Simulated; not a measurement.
The electronic bands computed for Ge wire along [100], 37 atoms a period, H-terminated.

Method: DFT PBE, plane waves, PAW; bands of a perfect wire; PAW set soft_1. Run with cutoff 420 eV, 1×1×14 k-mesh, Fermi-Dirac occupations, smearing width 0.05 eV, PAW set soft 1. The program's warnings: k point list ram cut and xc potential rough in thin density.

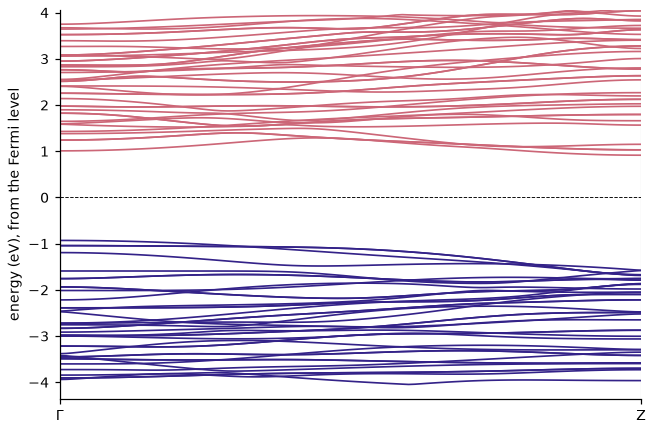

Electronic bands along the path; lines of filled and empty bands in two colours.

Question: Describe the result.

On this path the gap is indirect, 1.84 eV, with the valence top at Γ and the conduction bottom at Z. The least direct gap is 1.94 eV. The 546 valence electrons fill 273 bands exactly, which allows a gap.

Cost of the run (SCF, bands and DOS, PBE, Ge37H28, 65 atoms, k-mesh 1×1×14, cutoff 420 eV): 63 min of wall time on 4 threads of Arm Neoverse V1, shared host.

[Hosts, paths, dates, database ids (printed as entryN), source tags and the programs' standing remarks are cut or masked in the printed files.]
